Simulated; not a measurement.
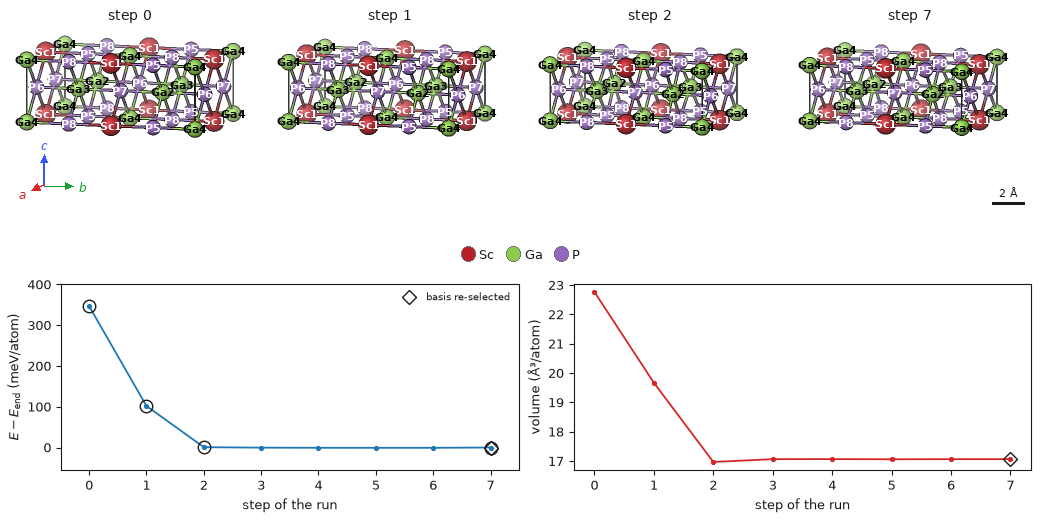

Frames of a relaxation of a crystal of ScGa3P4 (built on the CaCd3O4-65 type type), marked on the history of the run. The picture is a ball-and-stick view of the conventional cell (2 times the calculation's cell), seen slightly off an axis. Lengths and directions refer to the drawn axes.

Computed with an electronic-structure code, DFT, PBEsol, plane waves, PAW. Set-up: plane-wave cutoff 420 eV; k-point mesh 4 × 4 × 6; occupations fermi dirac; smearing width 0.03 eV; no spin polarisation; cell and atoms relaxed; force threshold 0.01 eV/Å; at most 120 steps.

**What happens along the run?**

The energy falls by 347 meV per atom in 6 accepted moves (7 points after the start). The largest force component goes from 0.17 to 0.0013 eV/Å. Pressure: −14.43 GPa at the start and −0.02 GPa at the end. At 1 point the geometry stayed and the basis and grid were re-selected for the new cell (energy shift of 0.7 meV per atom at most each time). The largest moves relative to the cell, 0.10 Å, are those of P5 and P8. P8 goes along −b. Ga and Sc stay in place. The drawn cell changes as follows: a 7.976 → 7.380 Å (−7.5 %), b 11.326 → 10.241 Å (−9.6 %), c 4.032 → 3.613 Å (−10.4 %); the volume changes by −25.0 %. Among the contacts that change: Ga4–P5 2.825 → 2.451 Å, Ga4–P6 2.844 → 2.554 Å, Ga2–P6 2.832 → 2.561 Å, Ga2–P5 2.836 → 2.584 Å. Among the angles between lasting bonds that change: Ga2–P8–Ga3 179.7° → 175.2°, P6–Sc1–P6 91.0° → 87.6°, Sc1–P7–Sc1 91.0° → 87.6°. The space group stays Cmmm (No. 65). Energy changes below include the shifts from bases selected anew. From step 0 to 1: volume −13.6 %, energy −245 meV per atom. From step 1 to 2: P atoms move most (0.08 Å), volume −13.7 %, energy −101 meV per atom. From step 2 to 7: P atoms move most (0.02 Å), volume +0.6 %, energy −0.8 meV per atom.

```
step  E − E(0), meV/atom  largest force component, eV/Å  pressure, GPa  volume, Å³/atom                      note
   0                0.00                         0.1653         -14.43           22.765                          
   1             -244.97                         0.4107          -9.85           19.670                          
   2             -346.01                         0.1937           0.54           16.970                          
   3             -347.13                         0.1089          -0.02           17.066                          
   4             -347.50                         0.0234          -0.03           17.069                          
   5             -347.53                         0.0069           0.02           17.062                          
   6             -347.54                         0.0012           0.00           17.067                          
   7             -346.81                         0.0013          -0.02           17.067  same geometry, new basis
```

The PBEsol relaxation behind this (8 atoms in its input) took 31 s of wall time on 4 threads of Arm Neoverse V1, with a peak memory of 0.66 GiB. Command: `dft run input.yaml --threads 4 --pin off --max-ram 4608MiB --backend cpu --events-out ev --progress --plain --runs-dir out`. The host was shared, so the time is rough. The program was a development build.
